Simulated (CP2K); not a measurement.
# Azulene: bond lengths and angles

Azulene (C₁₀H₈), its geometry optimised with PBE in CP2K. Hydrogen atoms carry no label.

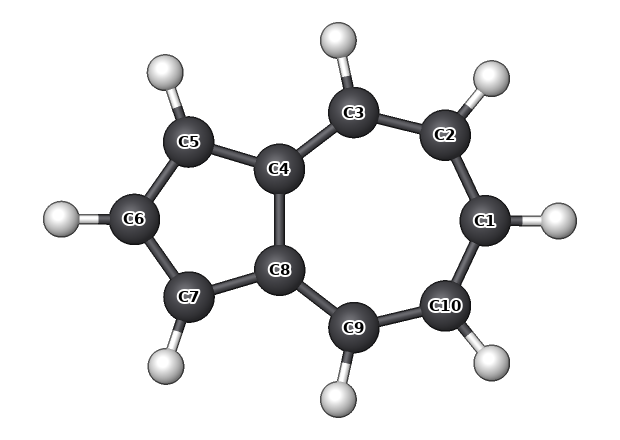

All atoms other than hydrogen lie in one plane, to within 0.01 Å. Among the bonds without hydrogen the shortest is a C–C bond with 1.394 Å, the longest a C–C bond with 1.500 Å.

| bond | length (Å) |
| --- | --- |
| C1–C2 | 1.401 |
| C1–C10 | 1.400 |
| C2–C3 | 1.402 |
| C3–C4 | 1.394 |
| C4–C5 | 1.409 |
| C4–C8 | 1.500 |
| C5–C6 | 1.408 |
| C6–C7 | 1.408 |
| C7–C8 | 1.409 |
| C8–C9 | 1.394 |
| C9–C10 | 1.401 |

| angle | degrees |
| --- | --- |
| C2–C1–C10 | 129.7 |
| C1–C2–C3 | 128.9 |
| C2–C3–C4 | 128.9 |
| C3–C4–C5 | 126.1 |
| C3–C4–C8 | 127.4 |
| C5–C4–C8 | 106.6 |
| C4–C5–C6 | 108.5 |
| C5–C6–C7 | 109.8 |
| C6–C7–C8 | 108.5 |
| C4–C8–C7 | 106.6 |
| C4–C8–C9 | 127.6 |
| C7–C8–C9 | 125.8 |
| C8–C9–C10 | 129.0 |
| C1–C10–C9 | 128.6 |

Cost of the run (CP2K, relaxation, PBE, C10H8, 18 atoms, basis TZV2P-MOLOPT): 4.5 min of wall time on 2 threads of Arm Neoverse V2, shared host.
